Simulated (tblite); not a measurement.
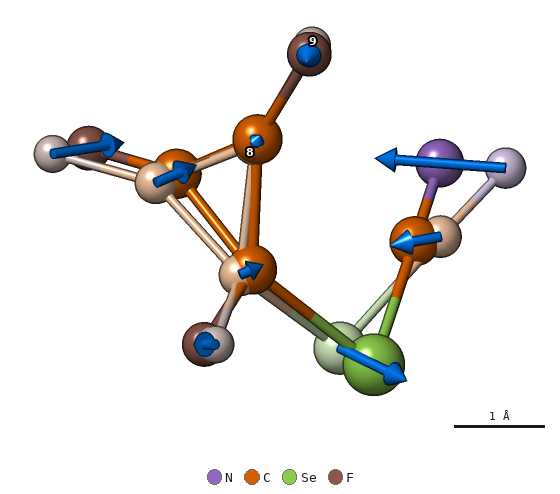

This is a relaxation of C₄NSeF₃. The starting structure is drawn faded, the final one solid; blue arrows show the displacements, magnified 2 times. The two geometries are superimposed by the best rigid fit.

A ball-and-stick model, seen at a tilt.

Method: GFN2-xTB geometry optimisation, gas phase in tblite. 

Question: What did the optimiser do to the structure, and how much energy did it gain?

Answer: The largest move after the best rigid fit is that of the N atom, 0.74 Å. Largest moves by element: N 0.74 Å, Se 0.54 Å, F 0.51 Å, C 0.31 Å. Some distances before and after: C–Se 1.885 → 1.820 Å, C–Se 1.918 → 1.982 Å, C–F 1.369 → 1.306 Å, C–C 1.359 → 1.308 Å. Bond angles that change, for instance: C–Se–C 112.1° → 93.1°, Se–C–F 115.3° → 105.8°, Se–C–C 117.2° → 126.0°. Groups turn about C–Se by about 30°. The energy falls by 16.7 kcal/mol in 80 geometry steps. Cost: 0.45 s on 1 thread of Arm Neoverse V1, on a shared host.
